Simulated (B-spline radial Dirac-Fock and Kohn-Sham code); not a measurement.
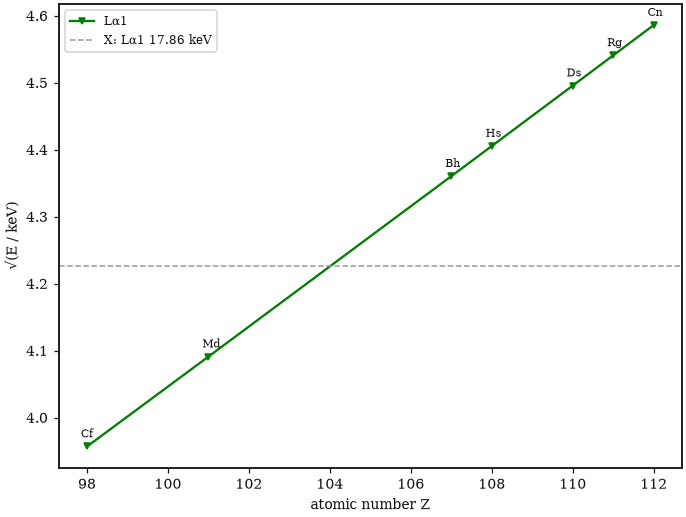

A Moseley plot: square roots of X-ray line energies of free neutral atoms against atomic number. Method: Dirac–Fock ΔSCF (average of configuration, Fermi nucleus, Breit and QED terms, no correlation) (computed with a B-spline radial atomic code).

The dashed line marks the Lα1 energy of an element X that is left out of the plot. Which element is it?

Rutherfordium, Z = 104: Lα1 = 17.86 keV falls between Md (16.74 keV) and Bh (19.01 keV), and √E is nearly linear in Z.
